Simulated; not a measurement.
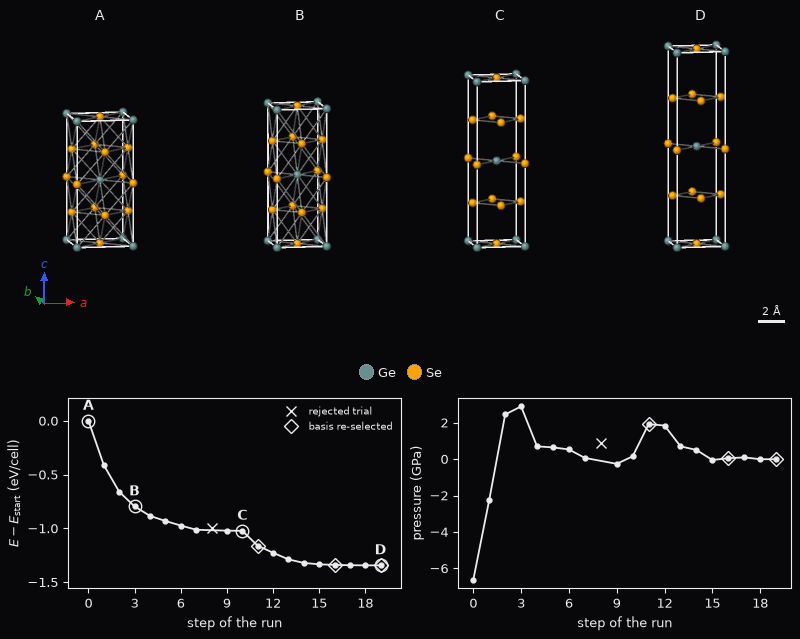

Frames of a relaxation of crystalline GeSe₃ (built on the TiAl3 (D0_22)_139 type) (coarse preliminary run), marked on the history of the run. A ball-and-stick model of the conventional cell (2 times the calculation's cell), seen slightly off an axis. Lengths and directions refer to the drawn axes.

Case: TiAl3 (D0_22) type (I4/mmm, No. 139).

These are results of an electronic-structure code, DFT PBE, scalar-relativistic, plane waves, PAW, not measurements. Set-up: plane-wave cutoff 420 eV; k-point mesh 6 × 6 × 6; occupations gaussian; smearing width 0.1 eV; no spin polarisation; cell and atoms relaxed; force threshold 0.04 eV/Å; at most 70 steps.

**What happens along the run?**

The atoms keep their places relative to the cell (all moves are under 0.005 Å). Cell: a = b 4.421 → 3.787 Å (−14.4 %), c 9.876 → 15.234 Å (+54.3 %). Volume +13.1 %. Near-neighbour distances that change, for instance: Se–Se 3.314 → 4.253 Å, Ge–Se 3.314 → 4.253 Å, Se–Se 3.126 → 2.677 Å, Ge–Se 3.126 → 2.677 Å. The space group stays I4/mmm (No. 139). After 15 accepted moves (19 points after the start) the energy has fallen by 1.343 eV per cell of the calculation. All forces vanish by symmetry, so only the cell relaxes. The pressure goes from −6.63 to −0.01 GPa. The line search rejected the trial step at point 8 of the run, counted from 0. The SCF was repeated 3 times at an unchanged geometry on a basis and grid sized afresh for the cell, which shifted the energy by 0.138 eV per cell of the calculation at most. Cost: 2.9 min on 1 thread of Arm Neoverse V1, with other jobs on the host, peak memory 0.53 GiB. Energy changes below include the shifts from bases selected anew. From step 0 to 3: volume −14.5 %, energy −0.796 eV per cell of the calculation. From step 3 to 10: volume +12.3 %, energy −0.227 eV per cell of the calculation. From step 10 to 19: volume +17.9 %, energy −0.321 eV per cell of the calculation.

| step | E − E(0), meV/atom | pressure, GPa | volume, Å³/atom | note |
| --- | --- | --- | --- | --- |
| 0 | 0.00 | -6.63 | 24.131 |  |
| 1 | -103.02 | -2.24 | 21.782 |  |
| 2 | -164.83 | 2.45 | 20.444 |  |
| 3 | -198.88 | 2.89 | 20.620 |  |
| 4 | -220.79 | 0.70 | 21.582 |  |
| 5 | -232.63 | 0.64 | 22.053 |  |
| 6 | -243.24 | 0.53 | 22.547 |  |
| 7 | -253.04 | 0.06 | 23.026 |  |
| 8 | -250.03 | 0.88 | 23.118 | rejected |
| 9 | -255.15 | -0.26 | 23.227 |  |
| 10 | -255.52 | 0.15 | 23.164 |  |
| 11 | -289.98 | 1.92 | 23.164 | same geometry, new basis |
| 12 | -306.47 | 1.84 | 23.688 |  |
| 13 | -321.85 | 0.70 | 24.736 |  |
| 14 | -330.12 | 0.50 | 25.552 |  |
| 15 | -333.38 | -0.05 | 26.533 |  |
| 16 | -334.69 | 0.05 | 26.533 | same geometry, new basis |
| 17 | -335.49 | 0.09 | 26.924 |  |
| 18 | -335.71 | 0.00 | 27.303 |  |
| 19 | -335.76 | -0.01 | 27.303 | same geometry, new basis |
